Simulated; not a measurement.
**Doped leads and a thin layer: AgCl/CaS**

Wanted: conductance against doping for AgCl/CaS. The lead is AgCl rock salt(001) and the layer set into it CaS rock salt(001), on a common net of side 3.967 Å (+0.0 % and -1.8 % against typed lattice constants near PBE's). Layer spacings come from each crystal relaxed along the normal on that net, and the joins take the mean spacing. The first steps treat the bulk crystals alone.

Calculated with an electronic-structure code; PBE DFT, plane waves, PAW files, in the first sound run; inputs show where later runs differ.

**1. The starting structure**

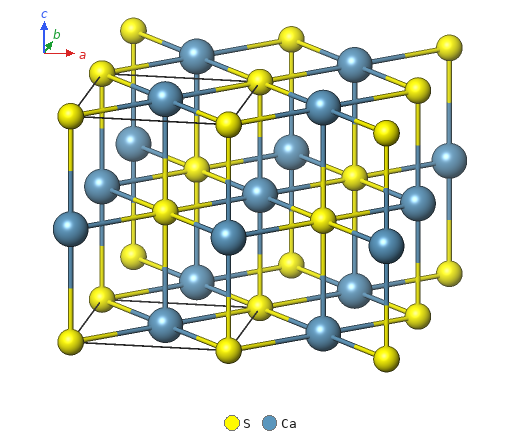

Start, viewed slightly off an axis; sulfur yellow, calcium blue. 2×2×1 cells are drawn. Some periodic images of atoms are drawn too.

**2. Relaxing along the normal, strain -0.0175, crystal CaS rock salt(001)**

The crystal is held to the common net and relaxed along the normal.

input.yaml reads:

```yaml
crystal:
  lattice:
    - [3.967, 0.0, 0.0]
    - [0.0, 3.967, 0.0]
    - [0.0, 0.0, 5.7798703586]
  atoms:
    - { symbol: S, position: [0.0, 0.0, 0.0] }
    - { symbol: Ca, position: [0.5, 0.5, 0.0] }
    - { symbol: S, position: [0.5, 0.5, 0.5] }
    - { symbol: Ca, position: [0.0, 0.0, 0.5] }
kpoints:
  mp_grid: { grid: [6, 6, 4] }
scf:
  occupations: { method: fixed }
  max_iter: 120
hamiltonian:
  xc: pbe
output: {}
relax:
  f_tol: 0.01
  max_steps: 40
  cell: { fix: [a, b, angles] }
```

Command:

```sh
$ dft run input.yaml --threads 4 --pin off --max-ram 16384MiB --backend cpu --events-out ev --progress --plain --runs-dir out
```

Numbers of over 12 decimals in the logs are rounded to 6 here.

Log:

```text
Engine: dft, aarch64-unknown-linux-gnu
Pseudopotentials: kind: paw
Pseudopotential: S, paw, valence charge 6, recommended cutoff 420 eV (normal), S.paw
Pseudopotential: Ca, paw, valence charge 10, recommended cutoff 420 eV (normal), Ca.paw
Functional definition: PBE
  parameter kappa = 0.804
  parameter beta = 0.066725
  exchange = pbe_x(kappa = kappa, mu = beta*pi^2/3)
  correlation = pbe_c(beta = beta)
Crystal: 4 atoms, lattice volume = 90.958 Å³
Basis set: ecut = 420 eV, 1803 PW (Γ), exchange–correlation on 54×54×80 points (8 copies of the dense FFT grid, shifted against one another)
Bands: 20, of which v1, the nominal top of the filled ones, is band 16 counted from 1 (15 counted from 0)
Symmetry: 32 space group operations
Space group: I4/mmm (ITA 139), of the structure as read, at distance tolerance 4.5e-5 Å
k-points: 30 of 144
Non-local potential: S, projectors of the file, l = 0: 2, l = 1: 2, l = 2: 2
Non-local potential: Ca, projectors of the file, l = 0: 3, l = 1: 2, l = 2: 2
PAW form: soft (Blöchl's): semilocal exchange-correlation on the pseudo side does not see the compensation charge
PAW one-centre angular grid: S, 110 points (default); XC on 64 Gauss nodes
PAW one-centre angular grid: Ca, 110 points (default); XC on 64 Gauss nodes
Initial density: superposition of atomic densities (neutral atoms: chi_scale 0, normalization atom), corrected by the library's trained network
Initial wavefunctions: pseudopotential atomic-orbital guess
Functional: x = pbe(κ = 0.804, μ = 0.219515), c = pbe(β = 0.066725)
SCF iter   1: F=—  HF=-5446.495125 eV  |F-HF|=—  |Δ(HF+E_count)|=         —  Δρ=3.40e-4  dr2=4.81e-5  ethr=1.77e-3  ⟨swp⟩=4.5  Hψ=2628  notcnv=0  defer=42
preconditioner: auto → Resta (q_TF=auto, 2.292 Å⁻¹)  ε∞=2.7  [insulator: Δε(μ)=2.310 eV  Ē_g=15.631 eV  n_scr=20 (ndim 8)  ℏωp=20.6 eV  f_vac=0.000  ε∞_Penn≈2.7]
SCF iter   2: F=—  HF=-5446.495546 eV  |F-HF|=—  |Δ(HF+E_count)|=   4.21e-4  Δρ=2.80e-4  dr2=1.10e-4  ethr=1.50e-7  ⟨swp⟩=3.0  Hψ=1609  notcnv=0  defer=58
SCF iter   3: F=—  HF=-5446.495564 eV  |F-HF|=—  |Δ(HF+E_count)|=   1.80e-5  Δρ=1.24e-4  dr2=1.50e-5  ethr=1.50e-7  ⟨swp⟩=2.0  Hψ=838  notcnv=0  defer=60
SCF iter   4: F=—  HF=-5446.495593 eV  |F-HF|=—  |Δ(HF+E_count)|=   2.89e-5  Δρ=5.53e-5  dr2=3.38e-6  ethr=4.68e-8  ⟨swp⟩=2.9  Hψ=1134  notcnv=0  defer=60
SCF iter   5: F=—  HF=-5446.495593 eV  |F-HF|=—  |Δ(HF+E_count)|=   4.58e-7  Δρ=1.56e-5  dr2=3.10e-7  ethr=1.06e-8  ⟨swp⟩=2.0  Hψ=774  notcnv=0  defer=60
SCF iter   6: F=-5446.495593 eV  HF=-5446.495593 eV  |F-HF|=4.31e-8  |Δ(HF+E_count)|=   4.75e-8  Δρ=5.47e-6  dr2=5.03e-8  ethr=3.13e-10  ⟨swp⟩=4.1  Hψ=1923  notcnv=0
SCF 1 converged in 6 iterations: F = -5446.495593 eV  dr2 = 5.03e-8
  greatest PAW one-centre occupation: 0.995 electrons in one spin orbital (limit 2), on the Ca atom at site 3 (counted from 0), in its partial waves of l = 0
relax step   1: F+E_penalty+E_count = -5446.49559265 eV  Δ(F+E_penalty+E_count) = +0.000e0 eV  max|allowed force component| = 1.610e-29 eV/Å  Δτ_max = 0.0000 Å  P = +1.573 GPa  Ω = 90.958 Å³  fix = [a, b, alpha, beta, gamma]  reactions: a +2.636, b +2.636 GPa  (6 SCF iters, dr2 threshold 1.00e-7 eV, accepted)
Crystal: 4 atoms, lattice volume = 90.391 Å³
Initial density: handed on by an earlier stage of this run
Initial wavefunctions: those handed on with the density
iter 1 solved again at ethr=4.91e-7 eV; its pass at ethr=3.10e-3 eV (dr2=1.57e-4 eV) is discarded
SCF iter   1: F=—  HF=-5446.496274 eV  |F-HF|=—  |Δ(HF+E_count)|=         —  Δρ=4.48e-4  dr2=2.70e-4  ethr=4.91e-7  ⟨swp⟩=3.2  Hψ=3256  notcnv=0  defer=53
eigensolver tolerance schedule calibrated: the retry pair's looser diagonalisation under-reported the residual by θ = 0.42 (0.11/decade); ethr = c·dr2/N_el runs at the constant in force after the calibration composes with the one it found (an armed cap, an earlier calibration), c = 8.3e-2
preconditioner: auto → Resta (q_TF=auto, 2.295 Å⁻¹)  ε∞=2.7  [insulator: Δε(μ)=2.292 eV  Ē_g=15.637 eV  n_scr=20 (ndim 8)  ℏωp=20.7 eV  f_vac=0.000  ε∞_Penn≈2.7]
SCF iter   2: F=—  HF=-5446.496323 eV  |F-HF|=—  |Δ(HF+E_count)|=   4.87e-5  Δρ=2.40e-4  dr2=7.78e-5  ethr=4.91e-7  ⟨swp⟩=2.7  Hψ=945  notcnv=0  defer=51
SCF iter   3: F=—  HF=-5446.496301 eV  |F-HF|=—  |Δ(HF+E_count)|=   2.18e-5  Δρ=4.55e-5  dr2=2.50e-6  ethr=2.01e-7  ⟨swp⟩=2.1  Hψ=874  notcnv=0  defer=57
SCF iter   4: F=-5446.496301 eV  HF=-5446.496301 eV  |F-HF|=1.07e-7  |Δ(HF+E_count)|=   4.00e-7  Δρ=1.59e-5  dr2=1.82e-7  ethr=1.04e-9  ⟨swp⟩=4.9  Hψ=2232  notcnv=0
SCF 2 converged in 4 iterations: F = -5446.496301 eV  dr2 = 1.82e-7
relax step   2: F+E_penalty+E_count = -5446.49630138 eV  Δ(F+E_penalty+E_count) = -7.087e-4 eV  max|allowed force component| = 3.081e-30 eV/Å  Δτ_max = 0.0000 Å  P = +1.924 GPa  Ω = 90.391 Å³  energy of the carried Pulay correction = +1.947e-5 eV  fix = [a, b, alpha, beta, gamma]  reactions: a +2.799, b +2.799 GPa  (4 SCF iters, dr2 threshold 4.00e-7 eV, accepted)
Crystal: 4 atoms, lattice volume = 90.527 Å³
iter 1 solved again at ethr=2.97e-8 eV; its pass at ethr=3.10e-3 eV (dr2=9.50e-6 eV) is discarded
SCF iter   1: F=—  HF=-5446.496251 eV  |F-HF|=—  |Δ(HF+E_count)|=         —  Δρ=1.13e-4  dr2=1.61e-5  ethr=2.97e-8  ⟨swp⟩=3.2  Hψ=3204  notcnv=0  defer=49
preconditioner: auto → Resta (q_TF=auto, 2.294 Å⁻¹)  ε∞=2.7  [insulator: Δε(μ)=2.308 eV  Ē_g=15.635 eV  n_scr=20 (ndim 8)  ℏωp=20.7 eV  f_vac=0.000  ε∞_Penn≈2.7]
SCF iter   2: F=—  HF=-5446.496369 eV  |F-HF|=—  |Δ(HF+E_count)|=   1.18e-4  Δρ=5.86e-5  dr2=4.25e-6  ethr=2.97e-8  ⟨swp⟩=2.2  Hψ=977  notcnv=0  defer=50
SCF iter   3: F=—  HF=-5446.496367 eV  |F-HF|=—  |Δ(HF+E_count)|=   1.48e-6  Δρ=1.05e-5  dr2=1.43e-7  ethr=1.33e-8  ⟨swp⟩=2.5  Hψ=969  notcnv=0  defer=50
SCF iter   4: F=-5446.496367 eV  HF=-5446.496367 eV  |F-HF|=5.26e-9  |Δ(HF+E_count)|=  4.47e-10  Δρ=3.74e-6  dr2=9.47e-9  ethr=2.37e-10  ⟨swp⟩=4.1  Hψ=2106  notcnv=0
SCF 3 converged in 4 iterations: F = -5446.496367 eV  dr2 = 9.47e-9
relax step   3: F+E_penalty+E_count = -5446.49636741 eV  Δ(F+E_penalty+E_count) = -6.603e-5 eV  max|allowed force component| = 6.336e-30 eV/Å  Δτ_max = 0.0000 Å  P = +1.838 GPa  Ω = 90.527 Å³  energy of the carried Pulay correction = +1.480e-5 eV  fix = [a, b, alpha, beta, gamma]  reactions: a +2.760, b +2.760 GPa  (4 SCF iters, dr2 threshold 7.57e-8 eV, accepted)
Initial wavefunctions: pseudopotential atomic-orbital guess (no wavefunctions were taken with the density)
iter 1 solved again at ethr=2.85e-7 eV; its pass at ethr=3.10e-3 eV (dr2=9.13e-5 eV) is discarded
SCF iter   1: F=—  HF=-5446.496230 eV  |F-HF|=—  |Δ(HF+E_count)|=         —  Δρ=6.90e-6  dr2=1.67e-8  ethr=2.85e-7  ⟨swp⟩=3.1  Hψ=4204  notcnv=0  defer=56
eigensolver tolerance schedule: the retry pair's looser diagonalisation over-reported the residual by 5474.08 of it (diagonalisation noise at 1.02 of the residual, at the tolerance the schedule requests for it); recorded, not acted on — ethr = c·dr2/N_el stays at c = 1.0e-1
preconditioner: auto → Resta (q_TF=auto, 2.294 Å⁻¹)  ε∞=2.7  [insulator: Δε(μ)=2.306 eV  Ē_g=15.636 eV  n_scr=20 (ndim 8)  ℏωp=20.7 eV  f_vac=0.000  ε∞_Penn≈2.7]
SCF iter   2: F=—  HF=-5446.496352 eV  |F-HF|=—  |Δ(HF+E_count)|=   1.22e-4  Δρ=3.36e-6  dr2=3.93e-9  ethr=5.21e-11  ⟨swp⟩=3.2  Hψ=1282  notcnv=0  defer=47
SCF iter   3: F=—  HF=-5446.496352 eV  |F-HF|=—  |Δ(HF+E_count)|=   4.40e-9  Δρ=1.06e-6  dr2=7.15e-10  ethr=1.23e-11  ⟨swp⟩=2.7  Hψ=1080  notcnv=0  defer=47
SCF iter   4: F=—  HF=-5446.496352 eV  |F-HF|=—  |Δ(HF+E_count)|=  5.80e-10  Δρ=3.60e-7  dr2=4.74e-11  ethr=2.24e-12  ⟨swp⟩=2.5  Hψ=1036  notcnv=0  defer=47
SCF iter   5: F=-5446.496352 eV  HF=-5446.496352 eV  |F-HF|=2.00e-11  |Δ(HF+E_count)|=  1.09e-10  Δρ=1.42e-7  dr2=6.48e-12  ethr=1.00e-12  ⟨swp⟩=4.0  Hψ=1978  notcnv=0
SCF 4 converged in 5 iterations: F = -5446.496352 eV  dr2 = 6.48e-12
relax step   4: F+E_penalty+E_count = -5446.49635205 eV  Δ(F+E_penalty+E_count) = +1.536e-5 eV  max|allowed force component| = 1.088e-29 eV/Å  Δτ_max = 0.0000 Å  P = +1.838 GPa  Ω = 90.527 Å³  fix = [a, b, alpha, beta, gamma]  reactions: a +2.760, b +2.760 GPa  stress off target by 6.09e-3 GPa on what of the cell is left free  SCF on the basis re-selected at this cell (its energy is not comparable with the rows above)  (5 SCF iters)
basis re-selected at this cell: Δ(F+E_penalty+E_count) = +1.536e-5 eV, ΔP = -0.000 GPa vs the last step (what re-selecting the basis moved, of the pressure what is left beyond the Pulay correction that the steps carried, after the strain that the cell walked since its last selection, with what the two solves' SCF thresholds leave and, on support functions, any second-order correction that the steps lacked; it is no m [...]
SCF converged after 5 iterations
Free energy (F): -5446.496352 eV
Harris-Foulkes:  -5446.496352 eV  (|F-HF|=2.00e-11)
Internal energy: -5446.496352 eV  (E = F + TS)
E sigma→0 (E₀):  -5446.496352 eV
Fermi energy:    6.185268 eV
--- Per-component energies (eV) ---
  E_band       = -262.127756
  E_kinetic    = 774.436071
  E_local      = -1630.938690  (includes V_loc(G=0)·N_el)
  E_nonlocal   = 183.494834
  E_hartree    = 536.106009
  E_xc         = -472.564050
  E_vxc        = -522.346180  (∫ρ·V_xc dr)
  E_paw        = -2917.412873  (= ΣΔE_a)
  E_vpaw       = -138.985827  (= ΣTr[D̂ρ^β])
  E_aug_tail   = -0.000009  (compensation charges beyond the density's cutoff)
  E_ewald      = -1919.617645
  E_smearing   = -0.000000  (= −TS)
  E_closure    = 0.000000  (closes the sum)
  Σ components = -5446.496352   (vs F -5446.496352, Δ=0.00e0)
--- Forces (eV/Å), atoms counted from 1 ---
  atom   1  S     -0.00000000     0.00000000     0.00000000
  atom   2  Ca     0.00000000     0.00000000     0.00000000
  atom   3  S     -0.00000000     0.00000000     0.00000000
  atom   4  Ca     0.00000000     0.00000000    -0.00000000
  max |Σ_I F_I| component: 2.27e-29 eV/Å
--- Stress (GPa, compression-positive) ---
        2.760004      -0.000000       0.000000
       -0.000000       2.760004       0.000000
        0.000000       0.000000      -0.006092
  P = ⅓ Tr σ = 1.8380 GPa (18.380 kbar)
--- Relaxed structure (3 steps of the walk, 3 accepted, 1 SCFs on fresh bases) ---
  F+E_penalty+E_count = -5446.49635205 eV   max|allowed force component| = 1.088e-29 eV/Å   (the final SCF, on the basis selected at the relaxed cell)
  cell:  # Å, volume = 90.5269 Å³
    - [3.967, 0, 0.0]
    - [0, 3.967, 0.0]
    - [0.0, 0.0, 5.752458]
  atoms:
    - { symbol: S, position: [0, 0, 0] }
    - { symbol: Ca, position: [0.5, 0.5, 0] }
    - { symbol: S, position: [0.5, 0.5, 0.5] }
    - { symbol: Ca, position: [0, 0, 0.5] }
```

It took 2.6 s on 4 threads of Arm Neoverse V2, shared host; peak memory 0.37 GiB.

Relaxation path:

```
step  energy less that of the first step (eV)  largest force component (eV/Å)  pressure (GPa)  volume (Å³)
   1                                   0.0000                          0.0000            1.57        90.96
   2                                  -0.0007                          0.0000            1.92        90.39
   3                                  -0.0008                          0.0000            1.84        90.53
  4*                                  -0.0008                          0.0000            1.84        90.53
```

Relaxation steps marked * repeat the geometry before them on a plane-wave basis chosen anew for their cell, so energy and pressure can jump there.

Forces are held to the 32 operations that the run works with; a distortion that breaks them can't arise in this run.

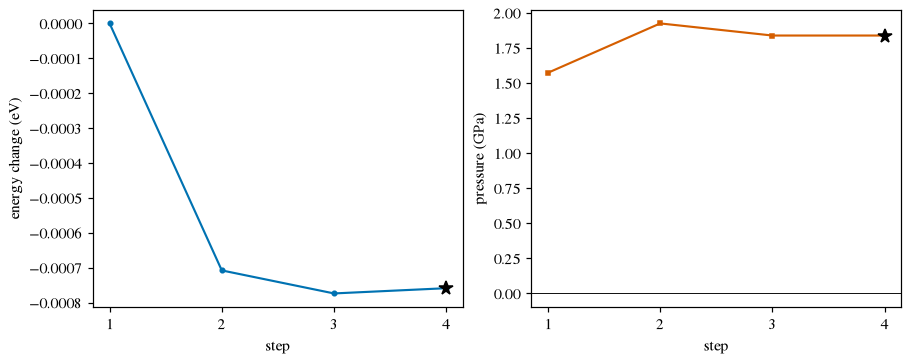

Energy and pressure along the relaxation. Stars mark steps on a basis chosen anew.

```csv
"conventional cell, symmetrised",before,after,change
a (Å),3.967,3.967,+0.0 %
b (Å),3.967,3.967,+0.0 %
c (Å),5.780,5.752,-0.5 %
volume (Å³/atom),22.74,22.63,-0.5 %
```

Final coordinates:

```xyz
4
Lattice="3.9670 0.0000 0.0000 0.0000 3.9670 0.0000 0.0000 0.0000 5.7525" Properties=species:S:1:pos:R:3 pbc="T T T"
S     0.0000    0.0000    0.0000
Ca    1.9835    1.9835    0.0000
S     1.9835    1.9835    2.8762
Ca    0.0000    0.0000    2.8762
```

This step gave:

| Quantity | Value |
| --- | --- |
| free energy | -5446.4964 eV |
| Fermi energy | 6.185 eV |
| pressure | 1.838 GPa |

**3. Band edges, strain -0.0175, crystal CaS rock salt(001)**

The band edges of this cell are searched, off the mesh as well.

Edit input.yaml of step 2 so:

```diff
@@ -4,3 +4,3 @@
     - [0.0, 3.967, 0.0]
-    - [0.0, 0.0, 5.7798703586]
+    - [0.0, 0.0, 5.7524578086]
   atoms:
@@ -12,2 +12,3 @@
   mp_grid: { grid: [6, 6, 4] }
+  band_path: { path: [VBM, CBM], npoints: 24 }
 scf:
@@ -17,6 +18,7 @@
   xc: pbe
-output: {}
-relax:
-  f_tol: 0.01
-  max_steps: 40
-  cell: { fix: [a, b, angles] }
+output:
+  eigenvalues: true
+checkpoint:
+  write: CaS.run
+  compress: false
+  write_wavefunctions: false
```

Log:

```text
[...]
Crystal: 4 atoms, lattice volume = 90.527 Å³
Basis set: ecut = 420 eV, 1803 PW (Γ)
Bands: 20, of which v1, the nominal top of the filled ones, is band 16 counted from 1 (15 counted from 0)
Symmetry: 32 space group operations
[...]
k-points: 30 of 144
[...]
SCF iter   1: F=—  HF=-5446.495952 eV  |F-HF|=—  |Δ(HF+E_count)|=         —  Δρ=3.37e-4  dr2=4.43e-5  ethr=1.77e-3  ⟨swp⟩=4.5  Hψ=2620  notcnv=0  defer=42
[...]
SCF iter   6: F=-5446.496330 eV  HF=-5446.496330 eV  |F-HF|=5.54e-8  |Δ(HF+E_count)|=   5.89e-8  Δρ=6.13e-6  dr2=6.41e-8  ethr=3.13e-10  ⟨swp⟩=9.0  Hψ=2981  notcnv=0
SCF 1 converged in 6 iterations: F = -5446.496330 eV  dr2 = 6.41e-8
[...]
NSCF: frozen V_eff on 40 k-points
[...]
SCF converged after 6 iterations
Free energy (F): -5446.496330 eV
[...]
Internal energy: -5446.496330 eV  (E = F + TS)
E sigma→0 (E₀):  -5446.496330 eV
Fermi energy:    6.185145 eV
[...]
--- Band table (eV; the first three rows and the last of 30) ---
  k-point 0: bands = [... 12 lower, 5.4154, 6.1632, 6.1851, 6.1851, 8.5024, 10.2171, 10.3826, 10.4011]
  k-point 1: bands = [... 12 lower, 5.4788, 5.4788, 5.9994, 5.9994, 8.6942, 9.8791, 10.9362, 10.9362]
  k-point 2: bands = [... 12 lower, 5.6840, 5.6840, 5.6840, 5.6840, 9.2198, 9.2198, 11.3531, 11.3531]
  k-point 29: bands = [... 12 lower, 4.3771, 4.3771, 4.6612, 4.6612, 10.9006, 10.9006, 10.9006, 10.9006]
```

It took 2.9 s on 4 threads; peak memory 0.34 GiB.

In the SCF lines HF is the Harris–Foulkes energy and dr2 the Hartree energy of the density residual, in eV; the loop may stop once dr2 is under the threshold and the program's other checks hold. Hψ counts applications of the Hamiltonian.

Numbers from this step:

```yaml
free_energy: -5446.4963 eV
gap_on_the_k_mesh: 2.306 eV
gap_on_path: 2.306 eV, by band count; negative where bands overlap
edge_places_on_path: 0, 1.120 1/A along the path
```

Electronic bands along the path, in eV, zero at the Fermi level (highest filled level under fixed occupations); v1 is the highest filled band, c1 the lowest empty one:

```
point     v4     v3     v2     v1    c1    c2    c3    c4
  VBM  -0.77  -0.02   0.00   0.00  2.32  4.03  4.20  4.22
  CBM  -0.87  -0.87  -0.84  -0.84  2.31  2.31  5.63  5.63
```

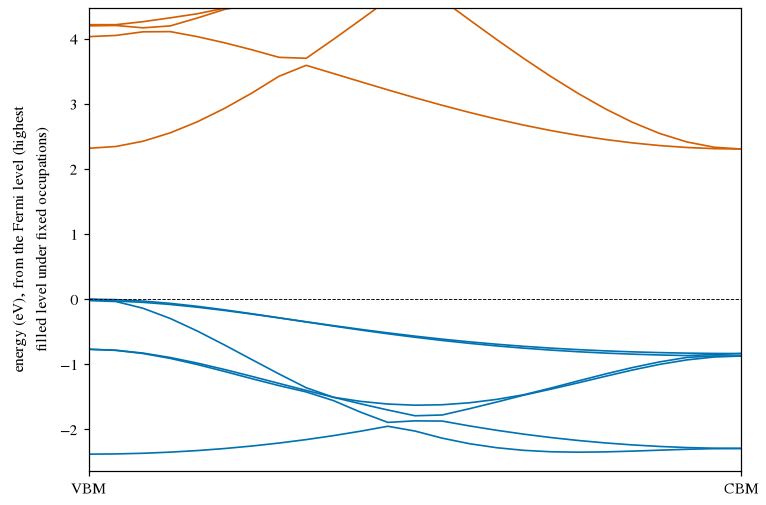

Electronic bands along the path; lines of filled and empty bands in two colours.

The searched edges give 2.31 eV, as on the mesh.

(Part 1 of 3 ends here.)

[Logs are printed without paths, hosts, clocks, repeated set-up lines and the standing remarks that a program may print on its own settings, such as how far it seeks lower states.]

[Hosts, paths, dates, database ids (printed as entryN), source tags and the programs' standing remarks are cut or masked in the printed files.]
